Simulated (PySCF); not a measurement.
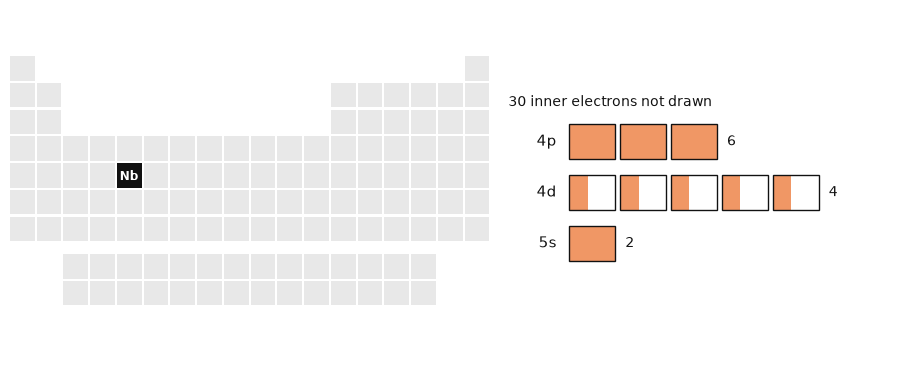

**Figure 1.** Left, the place of niobium in the periodic table; right, the outer shells of the nominal configuration: a box for each of the 2l + 1 orbitals, shaded by the share of the shell that is filled, with the electron count at the right.

Atomic calculation, with input and output: Nb⁻

Nb⁻, configuration 1s2 2s2 2p6 3s2 3p6 3d10 4s2 4p6 4d4 5s2, multiplicity 5. Computed at this level: unrestricted HF, def2-TZVPPD with ECP28, scalar-relativistic core potential (PySCF).

**Input file**
```python
from pyscf import gto, scf, dft, mp, cc
mol = gto.M(atom="Nb 0 0 0", charge=-1, spin=4, symmetry="D2h",
            basis="def2-TZVPPD",
            ecp="def2-TZVPPD")
mf = scf.UHF(mol)
mf.irrep_nelec = {'Ag': (3, 2), 'B1g': (1, 0), 'B2g': (1, 0), 'B3g': (1, 0), 'B1u': (1, 1), 'B2u': (1, 1), 'B3u': (1, 1)}
mf.kernel()
```

The script is an equivalent of what the driver set up; the driver started from orbitals of its own, so the log can be shorter than this script's would be, and it computed the properties (radii, ⟨L²⟩, response) afterwards. It held the occupations shell by shell, which the script's counts by irreducible representation don't always enforce.

Hardware: 1 CPU thread, shared host.

**Log (extracts)**
```
damping factor = 0
level_shift factor = 0
DIIS = <class 'pyscf.scf.diis.CDIIS'>
diis_start_cycle = 1
diis_space = 10
diis_damp = 0
SCF conv_tol = 1e-09
SCF conv_tol_grad = None
number electrons alpha = 9  beta = 5
cycle= 1 E= -56.3030477191906  delta_E= -0.00392  |g|= 0.0197  |ddm|= 0.0534
cycle= 2 E= -56.3032603052582  delta_E= -0.000213  |g|= 0.00515  |ddm|= 0.0202
cycle= 3 E= -56.3032974900504  delta_E= -3.72e-05  |g|= 0.00129  |ddm|= 0.0151
cycle= 4 E= -56.3033042326309  delta_E= -6.74e-06  |g|= 0.000646  |ddm|= 0.00815
cycle= 5 E= -56.3033060742023  delta_E= -1.84e-06  |g|= 0.000155  |ddm|= 0.00644
cycle= 6 E= -56.3033061398807  delta_E= -6.57e-08  |g|= 3.08e-05  |ddm|= 0.00185
cycle= 7 E= -56.3033061438964  delta_E= -4.02e-09  |g|= 8.25e-06  |ddm|= 0.000499
cycle= 8 E= -56.303306144196  delta_E= -3e-10  |g|= 1.56e-06  |ddm|= 0.000152
converged SCF energy = -56.303306144196  <S^2> = 6.0657001  2S+1 = 5.0262113
```

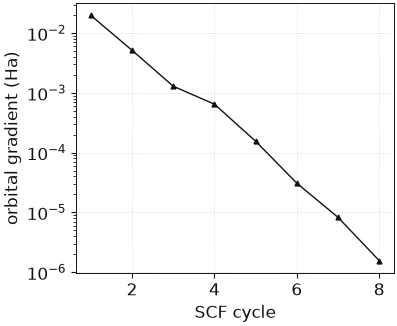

**Figure 2.** Convergence: orbital gradient against the SCF cycle. The residual falls at every step. It goes from 0.020 to 1.6×10⁻⁶ in 8 steps.

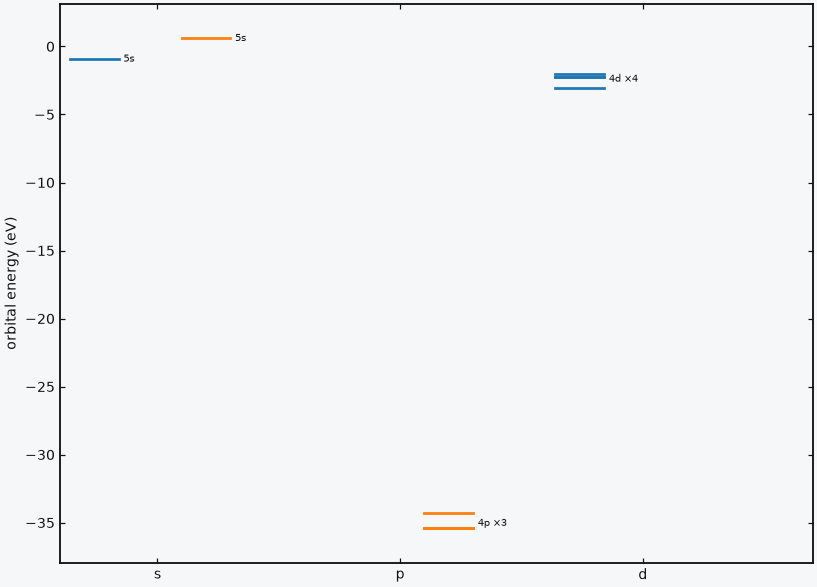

**Figure 3.** Orbital energies of the mean field, from the top down to −35.4 eV, by angular momentum, α spin at the left of each column and β at the right; ×n counts the orbitals under one label. The highest filled orbital is 5s β at 0.594 eV, the lowest empty one p α at 4.83 eV. A filled level above zero isn't a property of the atom (see the remarks).

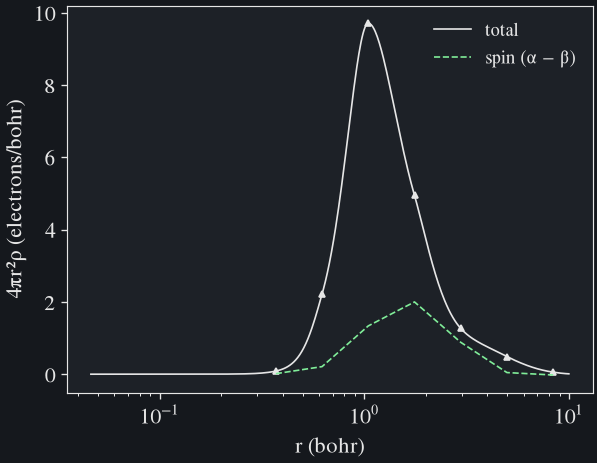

**Figure 4.** Spherically averaged radial density 4πr²ρ of the mean field (valence electrons alone, under a core potential) and its spin part; markers are the stored points, which are sparse, and the line is a monotone interpolation between them. The largest stored value is 9.71 electrons/bohr at r = 1.0 bohr. Root-mean-square radii of the shells: 4s 1.25, 4p 1.41, 4d 2.36, 5s 4.92 bohr. That of 5s is set by the basis, since the level lies above zero.

**Summary**

- outcome: converged; a filled orbital lies above zero
- total energy (valence electrons, under a core potential): −56.303306 hartree
- ⟨S²⟩: 6.066
- ⟨L²⟩: 6.04
- SCF iterations: 8

**Remarks**

The highest filled orbital (5s, 0.594 eV) lies above zero. Hartree–Fock in this basis doesn't bind the extra electron, and only the finite basis holds it.
